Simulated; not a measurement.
**EuBe2: single-point calculation**

The run: single-point calculation of EuBe2 (P4/nmm, 6 atoms in the cell). Method and program: DFT PBE, scalar-relativistic, plane waves, PAW, spin-polarised.

The structure was made by a generator, so it may or may not be a known phase. Figures and captions count atoms from 1; the log counts them from 0 in places.

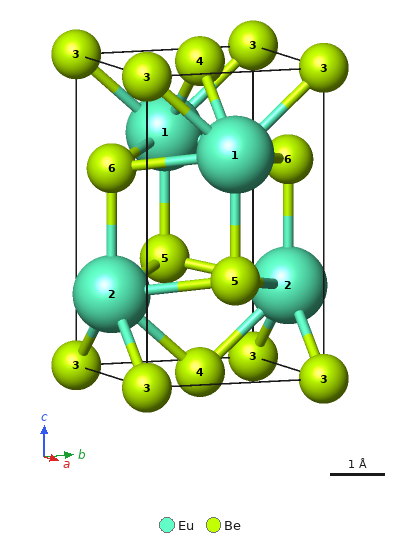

**Figure 1.** The structure as given in the input (ball-and-stick view of the cell of the calculation, seen slightly off an axis; atoms are numbered from 1 in the order of the input).

**Input file**
```yaml
crystal:
  lattice:
    - [3.58724363, 0.0, 0.0]
    - [0.0, 3.58724363, 0.0]
    - [0.0, 0.0, 5.90752849]
  atoms:
    - { symbol: Eu, position: [0.0, 0.5, 0.73500001], spin: 7.0 }
    - { symbol: Eu, position: [0.5, 0.0, 0.26499999], spin: -7.0 }
    - { symbol: Be, position: [0.0, 0.0, 0.0] }
    - { symbol: Be, position: [0.5, 0.5, 0.0] }
    - { symbol: Be, position: [0.0, 0.5, 0.33000001] }
    - { symbol: Be, position: [0.5, 0.0, 0.66999999] }
basis:
  ecutwfc: 420
kpoints:
  mp_grid: { grid: [6, 6, 4] }
hamiltonian:
  xc: pbe
scf:
  occupations: { method: gaussian, width: 0.1 }
  lower_state_search: "off"
output:
  forces: true
  stress: true
  eigenvalues: true
  populations: true
magnetization:
  spin_polarized: true
```

Launched with:
```bash
dft run input.yaml --threads 1 --pin off --max-ram 2560MiB --backend cpu --events-out ev --progress --plain --runs-dir out
```

**What the program printed**
```
Eu: projections on atomic orbitals take those of the free atom [Kr 4d10] 4f7 5s2 5p6 5d0 6s2, of charge +0.00 (hamiltonian.pseudopotentials.projection_atoms); the dataset's partial waves leave at most 1.0e-3 of an orbital's norm unspanned inside its sphere
Engine: dft, aarch64-unknown-linux-gnu
Pseudopotentials: kind: paw
Pseudopotential: Eu, paw, valence charge 17, recommended cutoff 420 eV (normal), Eu.paw
Pseudopotential: Be, paw, valence charge 2, recommended cutoff 420 eV (normal), Be.paw
Functional definition: PBE
  parameter kappa = 0.804
  parameter beta = 0.06672455060314922
  exchange = pbe_x(kappa = kappa, mu = beta*pi^2/3)
  correlation = pbe_c(beta = beta)
Crystal: 6 atoms, lattice volume = 76.020 Å³
Basis set: ecut = 420 eV, 1487 PW (Γ), exchange–correlation on 48×48×80 points (8 copies of the dense FFT grid, shifted against one another)
Bands: 34, of which v1, the nominal top of the filled ones, is band 21 counted from 1 (20 counted from 0)
Symmetry: 8 space group operations
Space group: P4mm (ITA 99), of the structure as read, at distance tolerance 4.2e-5 Å
Magnetic group: BNS 129.413 (UNI 1073), of the structure as read, at distance tolerance 4.2e-5 Å
k-points: 30 of 144 (time reversal used)
Non-local potential: Eu, projectors of the file, l = 0: 3, l = 1: 2, l = 2: 2, l = 3: 3
Non-local potential: Be, projectors of the file, l = 0: 2, l = 1: 2, l = 2: 1
PAW form: soft (Blöchl's): semilocal exchange-correlation on the pseudo side does not see the compensation charge
PAW one-centre angular grid: Eu, 590 points (default); XC on 64 Gauss nodes
PAW one-centre angular grid: Be, 110 points (default); XC on 64 Gauss nodes
Initial density: superposition of atomic densities (chi_scale 0.1, normalization cell)
Starting moments: Σ|m| = 14 μB on 2 of 6 sites
Starting magnetic order: antiferromagnet; an inversion exchanges its spin sublattices: spin-degenerate at every k-point
Initial wavefunctions: pseudopotential atomic-orbital guess
Functional: x = pbe(κ = 0.804, μ = 0.2195149727645171), c = pbe(β = 0.06672455060314922)
SCF iter   1: F=—  HF=-17892.886174 eV  |F-HF|=—  |Δ(HF+E_count)|=         —  Δρ=1.87e-1 (↑1.87e-1 ↓1.87e-1)  dr2=4.08e1  dr2_m=1.37e1  M=0.000 μB ∫|m|=11.686 μB  β_m=0.30  ethr=3.10e-3  ⟨swp⟩=6.5  Hψ=10122  notcnv=0
preconditioner: auto → Kerker (q_TF=auto, 2.471 Å⁻¹)  [metal: Δε(μ)=0.006 eV  Ē_g=9.503 eV  σ=0.100 eV  W_gap=0.04  n_scr=16 (ndim 8)  ℏωp=26.3 eV  f_vac=0.000  D(μ)=22.51/eV (n_scr^D=500)]
spin=Collinear: Kerker preconditioning applied to the charge; magnetization (m = ρ↑ − ρ↓) channel mixes plain (no charge-response kernel on spin).
SCF iter   2: F=—  HF=-17898.881126 eV  |F-HF|=—  |Δ(HF+E_count)|=    5.99e0  Δρ=2.48e-1 (↑2.48e-1 ↓2.48e-1)  dr2=5.68e1  dr2_m=2.72e1  M=0.003 μB ∫|m|=13.508 μB  β_m=1.00  ethr=3.10e-3  ⟨swp⟩=4.1  Hψ=6155  notcnv=0  defer=200
SCF iter   3: F=—  HF=-17893.082174 eV  |F-HF|=—  |Δ(HF+E_count)|=    5.80e0  Δρ=1.33e-1 (↑1.33e-1 ↓1.32e-1)  dr2=2.94e0  dr2_m=1.15e1  M=0.002 μB ∫|m|=14.523 μB  β_m=1.00  ethr=3.10e-3  ⟨swp⟩=4.0  Hψ=5244  notcnv=0  defer=106
SCF iter   4: F=—  HF=-17891.420358 eV  |F-HF|=—  |Δ(HF+E_count)|=    1.66e0  Δρ=1.87e-1 (↑1.87e-1 ↓1.61e-1)  dr2=4.20e1  dr2_m=9.97e0  M=-0.247 μB ∫|m|=11.252 μB  β_m=0.30  ethr=3.10e-3  ⟨swp⟩=4.1  Hψ=4622  notcnv=0  defer=415
SCF iter   5: F=—  HF=-17891.895586 eV  |F-HF|=—  |Δ(HF+E_count)|=   4.75e-1  Δρ=6.66e-2 (↑5.05e-2 ↓6.66e-2)  dr2=6.60e0  dr2_m=1.10e0  M=0.949 μB ∫|m|=13.596 μB  β_m=0.30  ethr=3.10e-3  ⟨swp⟩=3.4  Hψ=4748  notcnv=0  defer=237
SCF iter   6: F=—  HF=-17893.290474 eV  |F-HF|=—  |Δ(HF+E_count)|=    1.39e0  Δρ=4.09e-2 (↑4.09e-2 ↓3.17e-2)  dr2=3.06e-1  dr2_m=8.61e-1  M=0.137 μB ∫|m|=14.300 μB  β_m=1.00  ethr=3.10e-3  ⟨swp⟩=2.9  Hψ=3279  notcnv=0  defer=249
SCF iter   7: F=—  HF=-17893.374853 eV  |F-HF|=—  |Δ(HF+E_count)|=   8.44e-2  Δρ=1.50e-2 (↑1.50e-2 ↓1.14e-2)  dr2=2.31e-1  dr2_m=6.03e-2  M=0.042 μB ∫|m|=14.502 μB  β_m=1.00  ethr=7.28e-4  ⟨swp⟩=2.5  Hψ=2577  notcnv=0  defer=335
SCF iter   8: F=—  HF=-17894.069541 eV  |F-HF|=—  |Δ(HF+E_count)|=   6.95e-1  Δρ=2.61e-2 (↑2.61e-2 ↓1.86e-2)  dr2=6.22e-1  dr2_m=1.90e-1  M=-0.069 μB ∫|m|=14.076 μB  β_m=0.30  ethr=5.50e-4  ⟨swp⟩=3.9  Hψ=3825  notcnv=0  defer=335
Mixer restart at iter 8: flushing history
spin-set hold released at iteration 8 (site moments contracting): the magnetisation degrees of freedom join the quasi-Newton model from the next iteration; the mixer history was flushed
SCF iter   9: F=—  HF=-17894.559228 eV  |F-HF|=—  |Δ(HF+E_count)|=   4.90e-1  Δρ=3.66e-2 (↑3.66e-2 ↓2.50e-2)  dr2=1.36e0  dr2_m=3.23e-1  M=0.078 μB ∫|m|=14.851 μB  β_m=0.19  ethr=5.50e-4  ⟨swp⟩=2.7  Hψ=4328  notcnv=0  defer=343  recentre
SCF iter  10: F=—  HF=-17894.381006 eV  |F-HF|=—  |Δ(HF+E_count)|=   1.78e-1  Δρ=1.01e-2 (↑1.01e-2 ↓6.72e-3)  dr2=7.61e-2  dr2_m=3.07e-2  M=-0.035 μB ∫|m|=14.298 μB  β_m=0.24  ethr=5.50e-4  ⟨swp⟩=4.2  Hψ=3655  notcnv=0  defer=347
SCF iter  11: F=—  HF=-17894.708081 eV  |F-HF|=—  |Δ(HF+E_count)|=   3.27e-1  Δρ=1.37e-2 (↑6.19e-3 ↓1.37e-2)  dr2=1.33e-1  dr2_m=4.56e-2  M=0.060 μB ∫|m|=14.287 μB  β_m=0.26  ethr=1.81e-4  ⟨swp⟩=2.0  Hψ=3844  notcnv=0  defer=389
SCF iter  12: F=—  HF=-17894.788605 eV  |F-HF|=—  |Δ(HF+E_count)|=   8.05e-2  Δρ=1.44e-2 (↑1.44e-2 ↓3.21e-3)  dr2=1.42e-1  dr2_m=4.25e-2  M=-0.105 μB ∫|m|=14.312 μB  β_m=0.29  ethr=1.81e-4  ⟨swp⟩=2.5  Hψ=3312  notcnv=0  defer=389
SCF iter  13: F=—  HF=-17894.782556 eV  |F-HF|=—  |Δ(HF+E_count)|=   6.05e-3  Δρ=1.49e-3 (↑9.50e-4 ↓1.49e-3)  dr2=8.52e-4  dr2_m=9.40e-4  M=0.005 μB ∫|m|=14.436 μB  β_m=0.61  ethr=1.81e-4  ⟨swp⟩=2.5  Hψ=2157  notcnv=0  defer=389
SCF iter  14: F=—  HF=-17894.783367 eV  |F-HF|=—  |Δ(HF+E_count)|=   8.12e-4  Δρ=2.23e-3 (↑2.23e-3 ↓1.55e-3)  dr2=4.06e-3  dr2_m=1.52e-3  M=-0.010 μB ∫|m|=14.421 μB  β_m=0.61  ethr=2.03e-6  ⟨swp⟩=2.0  Hψ=3023  notcnv=0  defer=389
SCF iter  15: F=—  HF=-17894.783169 eV  |F-HF|=—  |Δ(HF+E_count)|=   1.98e-4  Δρ=3.03e-4 (↑3.03e-4 ↓1.27e-4)  dr2=8.54e-5  dr2_m=1.86e-5  M=-0.004 μB ∫|m|=14.451 μB  β_m=0.73  ethr=2.03e-6  ⟨swp⟩=2.4  Hψ=2668  notcnv=0  defer=389
SCF iter  16: F=—  HF=-17894.783185 eV  |F-HF|=—  |Δ(HF+E_count)|=   1.57e-5  Δρ=8.07e-5 (↑8.07e-5 ↓5.63e-5)  dr2=7.60e-6  dr2_m=1.98e-6  M=-0.003 μB ∫|m|=14.458 μB  β_m=0.87  ethr=2.03e-7  ⟨swp⟩=1.0  Hψ=1958  notcnv=0  defer=390
SCF iter  17: F=—  HF=-17894.783191 eV  |F-HF|=—  |Δ(HF+E_count)|=   6.30e-6  Δρ=1.10e-4 (↑5.72e-5 ↓1.10e-4)  dr2=1.11e-5  dr2_m=2.64e-6  M=-0.001 μB ∫|m|=14.465 μB  β_m=0.87  ethr=1.81e-8  ⟨swp⟩=2.0  Hψ=2587  notcnv=0  defer=390
SCF iter  18: F=—  HF=-17894.783191 eV  |F-HF|=—  |Δ(HF+E_count)|=   3.04e-8  Δρ=1.76e-5 (↑8.89e-6 ↓1.76e-5)  dr2=2.53e-7  dr2_m=5.74e-8  M=-0.000 μB ∫|m|=14.466 μB  β_m=0.93  ethr=1.81e-8  ⟨swp⟩=2.3  Hψ=2346  notcnv=0  defer=390
SCF iter  19: F=-17894.783191 eV  HF=-17894.783191 eV  |F-HF|=7.45e-8  |Δ(HF+E_count)|=   2.91e-8  Δρ=7.36e-6 (↑7.26e-6 ↓7.36e-6)  dr2=7.15e-8  dr2_m=1.70e-8  M=-0.000 μB ∫|m|=14.466 μB  ethr=2.38e-10  ⟨swp⟩=12.8  Hψ=11547  notcnv=0
SCF 1 converged in 19 iterations: F = -17894.783191 eV  dr2 = 7.15e-8
  greatest PAW one-centre occupation: 1.001 electrons in one spin orbital (limit 2), on the Eu atom at site 0 (counted from 0), in its partial waves of l = 0
```

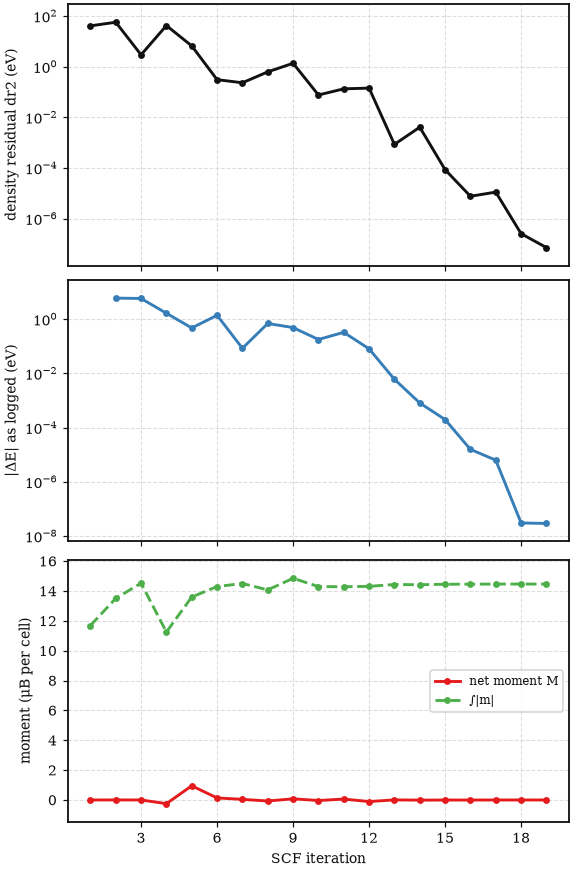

**Figure 2.** Convergence of the self-consistent field: density residual dr2, size of the energy change and magnetic moment against the SCF iteration. The residual falls unevenly and jumps up by a factor of two or more 4 times on the way down. The net moment starts and ends at 0.0 μB per cell, with excursions between −0.2 and 0.9 on the way.

```
SCF converged after 19 iterations
Magnetization: -0.0002 μB (20.9999 up, 21.0001 down)
Absolute magnetization: 14.4720 μB (∫|ρ↑−ρ↓|, with the PAW one-centre terms)
Spin contamination: 6.9734 ħ² per cell (⟨S²⟩ above its minimum at these occupations)
Per-site moments (μB) at R_I (Å): [(6.299785471221548, 0.9820492579238205), (-6.299823299690823, 0.9820492579238207), (-1.639968289363554e-5, 0.9820492579238205), (-1.63996828929679e-5, 0.9820492579238205), (-0.04892540027594735, 0.9869264783606252), (0.048880925163147626, 0.9869264783606249)]
Free energy (F): -17894.783191 eV
Harris-Foulkes:  -17894.783191 eV  (|F-HF|=7.45e-8)
Internal energy: -17894.744666 eV  (E = F + TS)
E sigma→0 (E₀):  -17894.763929 eV
Entropy (-TS):   -0.038525 eV (-6.421 meV/atom)
Fermi energy:    13.290613 eV
--- Per-component energies (eV) ---
  E_band       = 141.729839
  E_kinetic    = 839.196907
  E_local      = -3643.871990  (includes V_loc(G=0)·N_el)
  E_nonlocal   = 903.267975
  E_hartree    = 1482.691114
  E_xc         = -456.522411
  E_vxc        = -519.185332  (∫ρ·V_xc dr)
  E_paw        = -12980.505863  (= ΣΔE_a)
  E_vpaw       = -403.079711  (= ΣTr[D̂ρ^β])
  E_aug_tail   = -0.000003  (compensation charges beyond the density's cutoff)
  E_ewald      = -4039.000395
  E_smearing   = -0.038525  (= −TS)
  E_closure    = 0.000000  (closes the sum)
  Σ components = -17894.783191   (vs F -17894.783191, Δ=0.00e0)
--- Forces (eV/Å), atoms counted from 1 ---
  atom   1  Eu     0.00000000     0.00000000    -1.51066031
  atom   2  Eu     0.00000000     0.00000000     1.51069511
  atom   3  Be    -0.00000000     0.00000000    -0.00000656
  atom   4  Be     0.00000000     0.00000000    -0.00000656
  atom   5  Be     0.00000000     0.00000000    -2.48784308
  atom   6  Be     0.00000000     0.00000000     2.48783793
  max |Σ_I F_I| component: 1.65e-5 eV/Å
--- Stress (GPa, compression-positive) ---
       40.351212       0.000000      -0.000000
        0.000000      40.351212       0.000000
       -0.000000       0.000000      34.874355
  P = ⅓ Tr σ = 38.5256 GPa (385.256 kbar)
--- Band table (eV; the first three rows and the last of 60) ---
  k-point 0 ↑: bands = ["-27.3732", "-24.4423", "-6.5431", "-6.0323", "-6.0323", "-4.2608", "-3.7851", "-3.7851", "6.4457", "8.8241", "11.7743", "12.3141", "12.3768", "12.3768", "12.5523", "12.5523", "12.6252", "12.6739", "12.8250", "13.1381", "13.1381", "13.3338", "14.6792", "15.8302", "15.8620", "15.8620", "16.6847", "16.6847", "16.9544", "17.3328", "17.9055", "17.9055", "17.9502", "18.0412"]
  k-point 1 ↑: bands = ["-27.3731", "-24.4425", "-6.5175", "-6.0299", "-6.0299", "-4.3071", "-3.7895", "-3.7895", "6.8055", "8.6705", "11.7855", "11.9222", "12.3856", "12.3856", "12.4502", "12.5455", "12.5455", "12.6523", "12.8243", "13.2603", "13.2603", "13.3261", "13.6822", "15.5298", "15.5298", "16.7534", "16.7534", "16.8255", "16.9819", "17.2900", "17.6483", "17.6483", "18.1010", "18.8486"]
  k-point 2 ↑: bands = ["-27.3731", "-24.4427", "-6.4909", "-6.0276", "-6.0276", "-4.3542", "-3.7938", "-3.7938", "7.4190", "8.2102", "11.7973", "11.8919", "11.9848", "12.3946", "12.3946", "12.5407", "12.5407", "12.6300", "12.8236", "13.1884", "13.3189", "13.4079", "13.4079", "15.1904", "15.1904", "16.8276", "16.8276", "17.0088", "17.1317", "17.2570", "17.5420", "17.5420", "18.2737", "19.3954"]
  k-point 29 ↓: bands = ["-27.2987", "-24.3506", "-6.6045", "-6.6045", "-6.3488", "-4.4736", "-4.4736", "-4.1686", "9.1581", "9.3916", "11.7050", "11.7050", "11.8631", "11.8732", "12.5913", "12.5913", "12.7378", "12.7378", "12.7740", "12.8866", "12.8866", "12.8931", "13.5270", "15.5088", "15.5088", "16.7479", "16.7479", "17.3373", "17.3472", "17.3882", "17.3882", "17.5199", "18.5665", "18.5665"]
--- Löwdin populations: 6 sites ---
  site symbol       q [e]    m [muB]
     0     Eu     19.1699     7.1911
     1     Eu     19.1700    -7.1912
     2     Be      0.7357    -0.0000
     3     Be      0.7357    -0.0000
     4     Be      0.6477     0.0049
     5     Be      0.6477    -0.0049
  spilling = 0.021267 (of n_electrons = 42.000000)
```

**File populations.tsv**
```
# site	symbol	l	j	q_up	q_dn
# orbitals = lowdin
# n_electrons = 42.000000
# spilling = 0.021267
# projection_atom_Eu: [Kr 4d10] 4f7 5s2 5p6 5d0 6s2
0	Eu	0_5S	-	0.938658	0.947160
0	Eu	0_6S	-	0.385104	0.326645
0	Eu	1_5P	-	2.980595	2.960087
0	Eu	2_5D	-	2.312731	1.692329
0	Eu	3_4F	-	6.563425	0.063216
1	Eu	0_5S	-	0.947159	0.938659
1	Eu	0_6S	-	0.326642	0.385106
1	Eu	1_5P	-	2.960085	2.980598
1	Eu	2_5D	-	1.692258	2.312805
1	Eu	3_4F	-	0.063212	6.563431
2	Be	0_2S	-	0.367863	0.367874
3	Be	0_2S	-	0.367863	0.367874
4	Be	0_2S	-	0.326314	0.321395
5	Be	0_2S	-	0.321386	0.326321
```

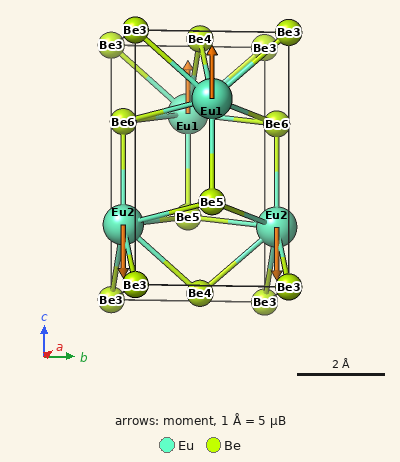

**Figure 3.** Magnetic moments of the sites as orange arrows (ball-and-stick view of the cell of the calculation, seen at an oblique angle; atoms are numbered from 1 in the order of the input); small moments hardly show. The run is collinear, so the axis drawn is arbitrary. Site moments: Eu2 (−6.30 μB); Eu1 (6.30 μB). They are counted near the atoms and needn't add up to the moment of the cell.

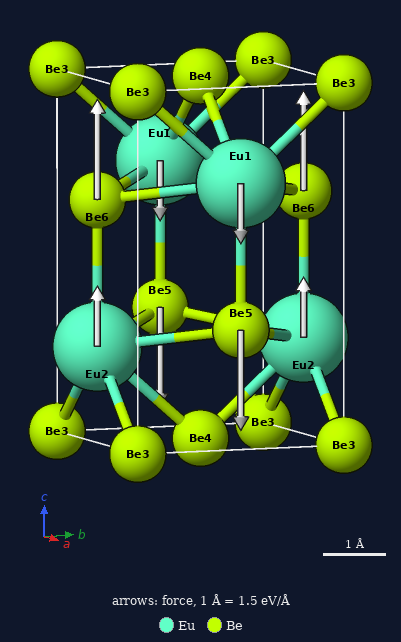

**Figure 4.** Forces on the atoms as white arrows (ball-and-stick view of the cell of the calculation, seen slightly off an axis; atoms are numbered from 1 in the order of the input). The largest act on Be5, Be6 (2.49 eV/Å); Eu1, Eu2 (1.51 eV/Å). The geometry is not a stationary point of this energy.

**Summary**

| quantity | value |
| --- | --- |
| outcome | converged |
| space group (tolerance 0.01 Å) | P4/nmm (129) |
| electrons treated | 42 |
| free energy | −17894.7832 eV |
| Fermi energy | 13.291 eV |
| gap on the k-point mesh | none (metallic) |
| net moment of the cell | 0.00 μB |
| integrated absolute moment | 14.47 μB |
| pressure | 38.53 GPa |
| largest force (length of the vector) | 2.488 eV/Å |
| hardware | 1 thread of Arm Neoverse V2, 24 GiB of memory available, shared host |
| wall time | 26 s |
| peak memory | 0.39 GiB |

**Remarks**

The cell is under a pressure of 39 GPa at this level, so it is not at its equilibrium volume.
